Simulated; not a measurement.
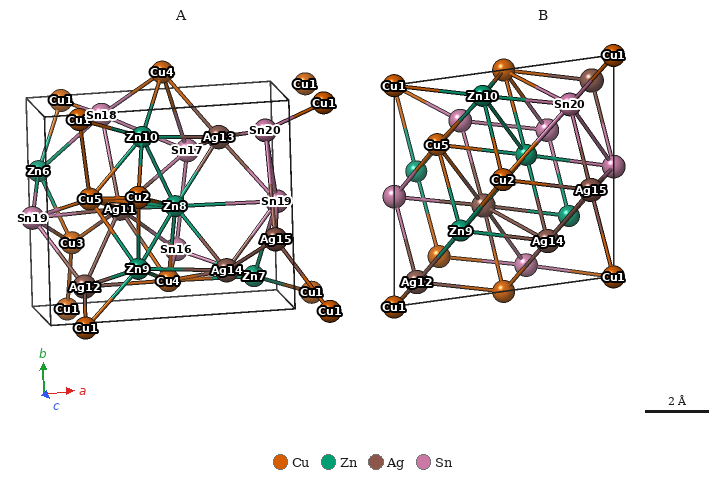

Two geometries of crystalline ZnCuAgSn (a generated structure, set up in P1) (coarse preliminary run), drawn at one scale. One is the start of a relaxation, the other its converged end. Style: ball-and-stick. Shown: the cell of the calculation, along the c axis.

Theory: DFT PBE, scalar-relativistic, plane waves, PAW. Set-up: plane-wave cutoff 420 eV; k-point mesh 2 × 2 × 2; occupations gaussian; smearing width 0.1 eV; mesh shifted by (0.5, 0.5, 0.5); no spin polarisation; cell and atoms relaxed; force threshold 0.04 eV/Å; at most 50 steps.

### Which geometry has the lower energy?

Structure A is the relaxed one. Case: elements placed on the bcc lattice with unlike neighbours. Zn7 moves most relative to the cell: 1.50 Å roughly along [1 −2 0]. Largest moves by element: Zn 1.50 Å, Ag 1.42 Å, Cu 1.14 Å, Sn 0.98 Å. The volume changes by +1.2 %, with a 7.230 → 8.057 Å (+11.5 %), b 7.230 → 6.743 Å (−6.7 %), c 7.230 → 7.084 Å (−2.0 %), α 80.9° → 90.9°, β 80.9° → 74.1°, γ 80.9° → 87.0°. Among the contacts that change: Zn7–Ag11 2.798 → 4.843 Å, Cu4–Zn8 4.722 → 2.734 Å, Zn10–Ag13 4.695 → 2.767 Å, Zn7–Sn17 2.884 → 4.711 Å. New bonds form, among them: Cu2–Cu3 (3.32 → 2.66 Å), Cu2–Cu5 (3.28 → 2.46 Å). Bonds break, among them: Ag12–Ag13 (2.90 → 4.55 Å). Among the angles between lasting bonds that change: Cu3–Zn7–Ag13 69.9° → 147.2°, Cu4–Zn10–Cu5 70.1° → 138.6°, Cu2–Zn10–Zn9 178.9° → 114.9°. The space group stays P1 (No. 1). Over 25 accepted moves (30 points after the start) the energy falls by 215 meV per atom. Largest force component: 1.4 eV/Å at the start, 0.022 eV/Å at the end. Pressure: 0.02 GPa at the start and 0.02 GPa at the end. The line search rejected the trial steps at points 13, 24, 28 of the run. The SCF was repeated twice at an unchanged geometry on a basis and grid sized afresh for the cell, which shifted the energy by 3.7 meV per atom at most. Cost: 3.9 min on 4 threads of Intel(R) Xeon(R) 6975P-C (Granite Rapids), with other jobs on the host, peak memory 1.7 GiB.
